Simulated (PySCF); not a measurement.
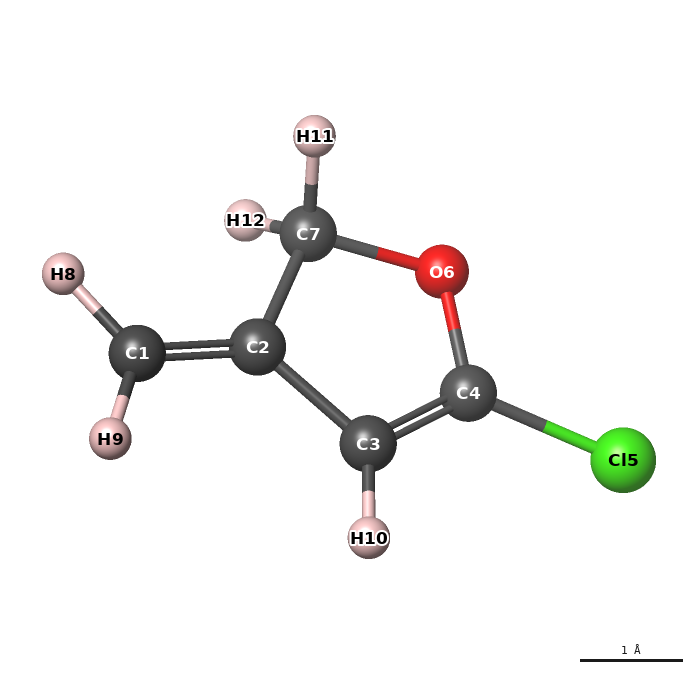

Numbered structure. Computed geometry: GFN2-xTB optimisation. No frequency run is at hand to confirm it as a minimum.

What is the geometry at C3?

Answer. C3 has 3 neighbours (C2 at 1.45, C4 at 1.34, H10 at 1.07 Å); the arrangement is trigonal planar.

What is the geometry at C7?

Answer. C7 has 4 neighbours (C2 at 1.51, O6 at 1.43, H11 at 1.09, H12 at 1.09 Å); the arrangement is tetrahedral.

How are the neighbours of atom 4 arranged?

Answer. C4 has 3 neighbours (C3 at 1.34, Cl5 at 1.70, O6 at 1.35 Å); the arrangement is trigonal planar.

What is the geometry at C2?

Answer. C2 has 3 neighbours (C1 at 1.33, C3 at 1.45, C7 at 1.51 Å); the arrangement is trigonal planar.

What is the dihedral angle C1–C2–C3–C4?

Answer. 180° in size, that is anti.

Time and hardware: the TDDFT CAM-B3LYP/def2-SVPD run behind this (12 atoms in its input) took 70 s of wall time on one thread of Intel Xeon at 2.5 GHz, with a peak memory of 0.83 GiB. The host was shared with other jobs, which can slow a run.
